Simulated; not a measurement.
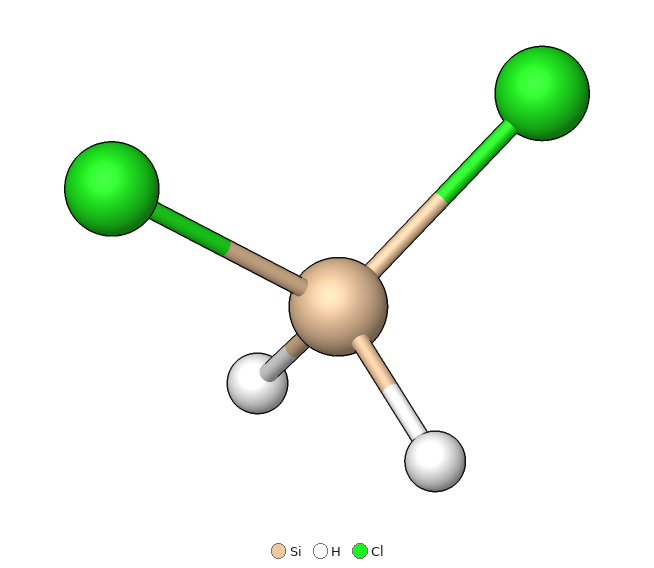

Sticks follow a distance rule. Harmonic vibrations computed with RKS PBE0-D4/def2-TZVP at a stationary point of the same level.

**How many imaginary frequencies does it have?**

A minimum: no imaginary frequency, and the lowest mode lies at 185 cm⁻¹.

**How many vibrational modes are there, and where do they lie?**

9 modes: 185, 529, 592, 593, 706, 870, 950, 2269, 2284 cm⁻¹.

Cost: the PBE0-D4/def2-TZVP vibrational analysis behind this (5 atoms in its input) took 16 s (wall time) on 8 threads of Arm Neoverse V1. The host was shared, so the time is rough. The program was a development build.
